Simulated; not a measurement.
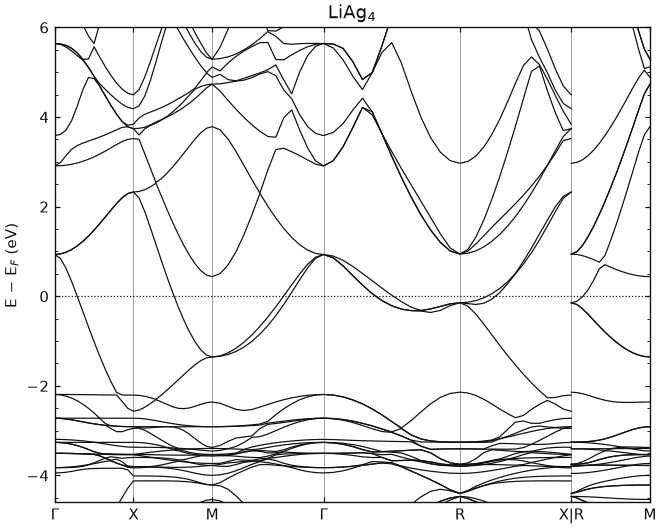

Band structure. Energies are counted from the Fermi level.

### What lattice type does the k path imply?

A simple cubic lattice: the path Γ–X–M–Γ–R–X|R–M runs through the special points of its Brillouin zone.

Calculation on LiAg₄, space group Pm-3m (No. 221), 5 atoms in the cell.

DFT PBE, scalar-relativistic, plane waves, PAW, no spin polarisation, 8×8×8 k mesh, 420 eV cutoff.

### Is there a gap at the Fermi level?

A metal: 3 bands cross the Fermi level along this path.

### On which lines of the path do bands cross the Fermi level?

Bands cross the Fermi level on every line of the path.

### Which levels at Γ lie nearest to the Fermi level?

At Γ the nearest levels lie 2.19 eV below and 0.93 eV above the Fermi level.

The structure is an invented one, so it need not be a known or stable phase.

Run time: the PBE single point behind this (5 atoms in its input) needed 90 s of wall time on one thread of Arm Neoverse V1, with a peak memory of 0.59 GiB. The host was shared, so the time is rough. The program was a development build.
